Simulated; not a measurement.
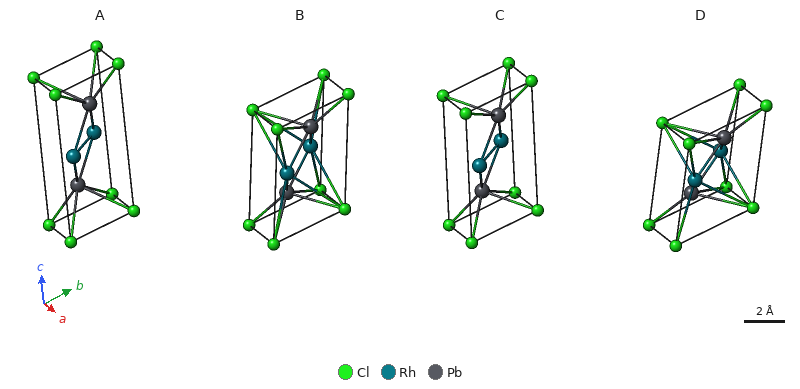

4 geometries from one relaxation of a crystal of Rh2Pb2Cl (a generated structure, set up in I4/mmm), in shuffled order. A ball-and-stick model of the cell of the calculation, seen slightly off an axis.

The start is a swapped structure.

Theory: DFT, PAW plane waves, PBEsol. Settings: plane-wave cutoff 420 eV; k-point mesh 7 × 7 × 7; occupations fermi dirac; smearing width 0.1 eV; no spin polarisation; cell and atoms relaxed; force threshold 0.03 eV/Å; at most 60 steps.

Q: Put them in the order of the run, from the start to the converged end.

A: D, B, C, A. They are steps 0, 3, 10, 21, at +295 meV per atom, +155 meV per atom, +51.0 meV per atom relative to the last. The energy falls by 295 meV per atom in 17 accepted moves (21 points after the start). The largest force component goes from 0.43 to 0.00011 eV/Å. The pressure goes from 1.24 to 0.00 GPa. The line search rejected the trial step at point 15 of the run. At 3 points the geometry stayed and the basis and grid were re-selected for the new cell (energy shift of 28.1 meV per atom at most each time). The largest moves relative to the cell, 0.12 Å, are those of Pb atoms. Rh and Cl stay in place. The volume changes by −0.2 %, with a = b 4.491 → 3.663 Å (−18.4 %), c 6.368 → 8.679 Å (+36.3 %), α 69.4° → 77.8°, β 69.4° → 77.8°. Near-neighbour distances that change, for instance: Pb–Pb 2.760 → 3.899 Å, Cl–Rh 3.558 → 4.529 Å, Rh–Rh 3.176 → 2.590 Å, Pb–Rh 2.636 → 2.857 Å. New bonds form: Rh–Rh (3.18 → 2.59 Å). Bonds break: Pb–Pb (2.76 → 3.90 Å). Bond angles that change, for instance: Pb–Rh–Pb 116.9° → 79.8°, Rh–Pb–Rh 116.9° → 79.8°, Pb–Rh–Pb 105.9° → 126.1°. The space group stays I4/mmm (No. 139).

The run behind this (5 atoms in its input) took 2.1 min on 2 threads of Intel Xeon Platinum 8488C (Sapphire Rapids). Launch command: `dft run input.yaml --threads 2 --pin off --max-ram 3584MiB --backend cpu --events-out ev --progress --plain --runs-dir out`. The host was shared with other jobs. The program was a development build.
